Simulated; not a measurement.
The compound is NiI2 (1T sheet).

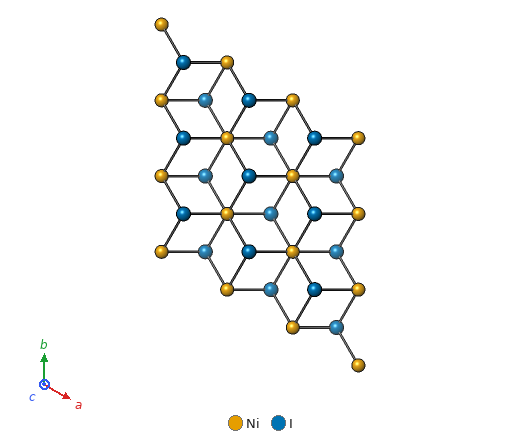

The structure (nickel orange, iodine blue). 3×3×1 cells are drawn. Some periodic images of atoms are drawn too.

The cell holds 3 atoms: 1 Ni and 2 I. Its edges and angles: a = 3.858 Å, b = 3.858 Å, c = 30.653 Å, α = 90.0°, β = 90.0°, γ = 120.0°. Vacuum lies along c.

```xyz
3
Lattice="2.7283 0.0000 -2.7283 -2.7283 2.7283 0.0000 17.6978 17.6978 17.6978" Properties=species:S:1:pos:R:3
Ni    5.6080    5.6080    5.6080
I     5.5704    8.2986    5.5704
I     5.6456    5.6456    2.9174
```

The structure was relaxed with PBE. The structure was generated from a model, not taken from a measurement. The runs that relaxed it are not among those shown. The program's search for lower electronic states was switched off, so nothing shows that the state found is the lowest. Spin-orbit coupling is left out unless a run names it. PAW set soft_2, made with PBE.

A constrained-RPA run (non-magnetic PBE; Ni eg, bands v1 to c1, 6×6×1 mesh, medium accuracy) builds 2 functions on bands 0.91 eV wide, with 2.0 electrons in the window. The bare on-site interaction is 11.6 eV and the bare J 0.47 eV.

Question: Estimate U, U′ and J.

On the Ni eg shell, U = 2.24 eV (19 % of the bare value), U′ = 1.68 eV, J = 0.28 eV.

The parent state is non-magnetic and the interaction static (zero frequency); U depends on the window and the orbitals, so it belongs to this model alone.

Cost of the run (SCF and constrained RPA, PBE, NiI2, 3 atoms, k-mesh 6×6×1, cutoff 420 eV, screening k-mesh 6×6×1): 5.6 min of wall time on 4 threads of Arm Neoverse V1, shared host.

[Paths, hosts, dates, memory and timing lines, banners, echoed tables and standing remarks are left out of the program output.]

[Logs are printed without paths, hosts, clocks, repeated set-up lines and the standing remarks that a program may print on its own settings, such as how far it seeks lower states.]

[Runs of the session that timed out or met a known fault of the program may be left out.]

[Hosts, paths, dates, database ids (printed as entryN), source tags and the programs' standing remarks are cut or masked in the printed files.]
